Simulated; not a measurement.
# How electrons decay in Li₃SBr

Li₃SBr (space group Pm3̄m, No. 221); a = 4.631 Å. The states were computed for this cell by r²SCAN. Shown are waves along the normal of the (110) plane, without any component across it: on the right those that travel, on the left how fast the others decay. Energies count from the highest filled level.

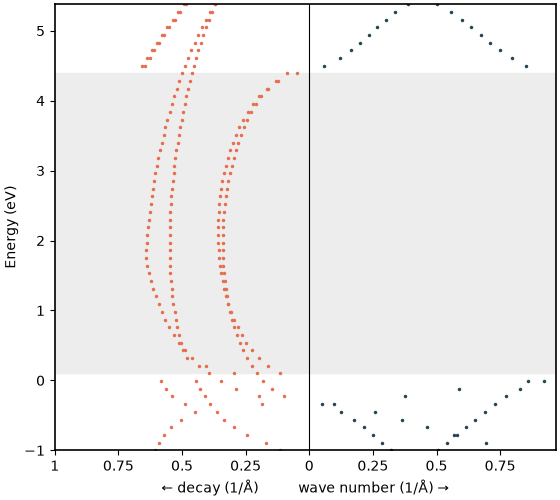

In the shaded range no wave travels along this direction; there every state dies off. The slowest one falls off by a factor e over 2.9 Å where it decays the fastest, 1.9 eV above the lower edge of that range. The chance to tunnel goes with the square of the amplitude: a layer 1.5 nm thick passes of the order of exp(−2 × 0.34 × 15) = 4 × 10⁻⁵ of the waves at that energy. The structure is taken as given: this run doesn't tell whether it is the form that the compound takes at room conditions.

Measured cost: 89 s on 2 threads of Arm Neoverse V2, shared host (SCF and transmission, r2SCAN, Li3SBr, 5 atoms, k-mesh 8×8×8, cutoff 500 eV).
